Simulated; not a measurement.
# States across Zr/AlN/NbC

The density of states of Zr/AlN/NbC, layer by layer along the current (PBE). Dotted lines bound the barrier, the dashed one is the Fermi level; the scale's end colour stands for higher values too. The parts are Zr hcp (0001), AlN wurtzite (0001) and NbC rock salt (111). To fit on one net, parts of the stack are strained in the plane by up to 3.1 %. The stack stands between vacuum, so its outermost layers are free surfaces. The barrier is polar; its N face lies on the left electrode.

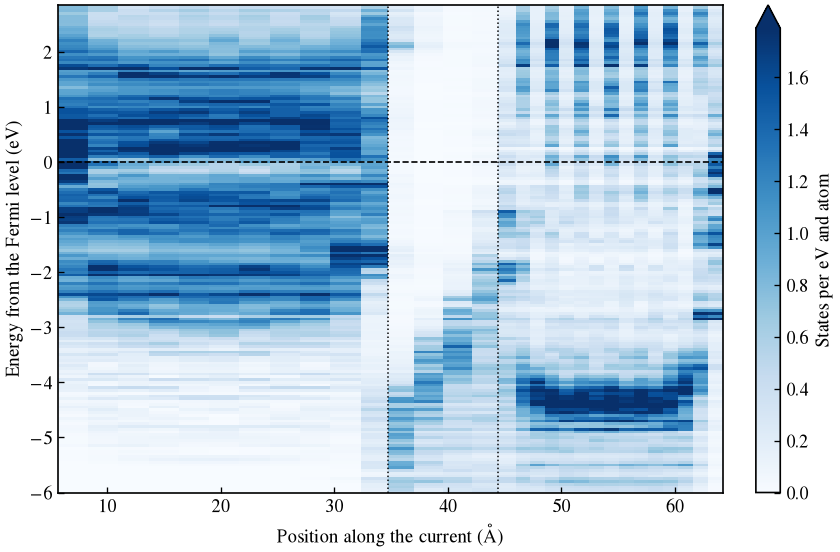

Within 0.15 eV of the Fermi level the layers inside the left electrode have 0.81 to 1.2 states per eV and atom and those inside the right one 0.20 to 0.85 (Nb) and 0.19 to 0.43 (C); the barrier's first layer has 0.034 (Al/N), its last one 0.064 (Al/N), and those between them 0.0051 to 0.014. Only some of the empty bands were computed, so the map stops below the last of them and may lack states near its top.

Run time: 3.9 min on 4 threads of Arm Neoverse V1, shared host (SCF, transmission and DOS, PBE, Zr11Nb7Al4C8N4, 34 atoms, k-mesh 12×12×1, cutoff 420 eV).
